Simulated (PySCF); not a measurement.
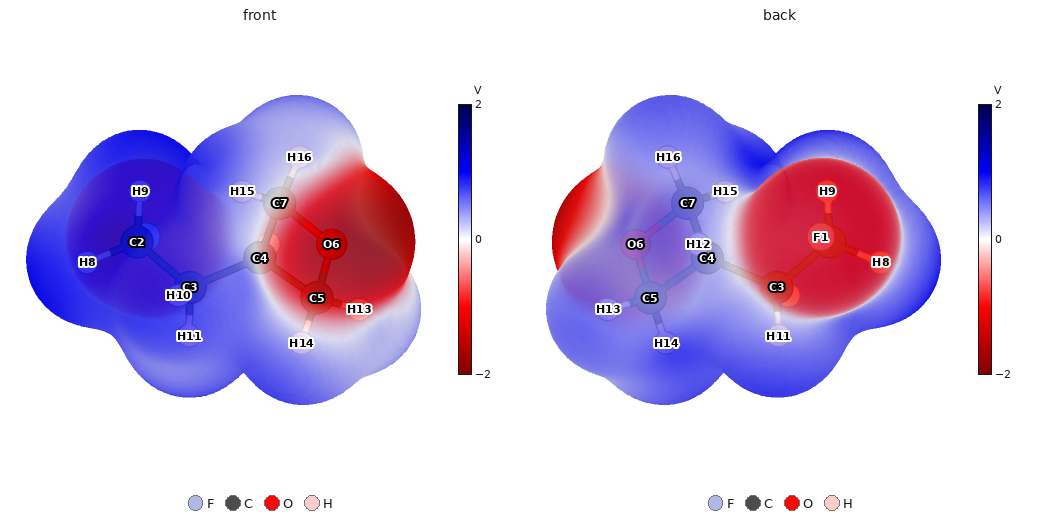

*C$_{5}$H$_{9}$FO (SMILES FCCC1COC1). The molecular electrostatic potential painted on the density surface at 0.002 e/bohr³, seen from the front and from behind; red is negative and blue positive.*

Geometry: GFN2-xTB.

The calculation used PBE0/pcSseg-1, SCF density, gas phase, non-relativistic (PySCF 2.14.0).

Input file:

```
{"job": {"kind": "nmr", "xc": "PBE0", "basis": "pcSseg-1"}, "charge": 0, "multiplicity": 1}
F      2.339187    -0.656545     1.241898
C      2.059440     0.075554     0.112662
C      0.792822    -0.445539    -0.552205
C     -0.430976    -0.242911     0.330268
C     -1.774898    -0.666653    -0.277005
O     -2.267151     0.673319    -0.220684
C     -1.050103     1.162481     0.346530
H      2.927651    -0.025506    -0.546190
H      1.948603     1.115664     0.435253
H      0.662046     0.071377    -1.504180
H      0.913735    -1.512753    -0.751408
H     -0.242906    -0.654479     1.322318
H     -2.379819    -1.347123     0.327795
H     -1.723935    -1.037330    -1.305129
H     -0.568536     1.897928    -0.305995
H     -1.212758     1.601459     1.334660
```

Command:

```sh
OMP_NUM_THREADS=1 python probes_run.py task.json out
```

Q: Where is the surface potential most negative and most positive?

A: The most negative region (about −1.8 V) lies over O6, the most positive (about +1.1 V) over C2. O6 is a likely acceptor of a hydrogen bond.

The PBE0/pcSseg-1 NMR shielding run behind this (16 atoms in its input) took 46 s on one thread of Arm Neoverse N1, with a peak memory of 0.74 GiB. The host was shared with other jobs.
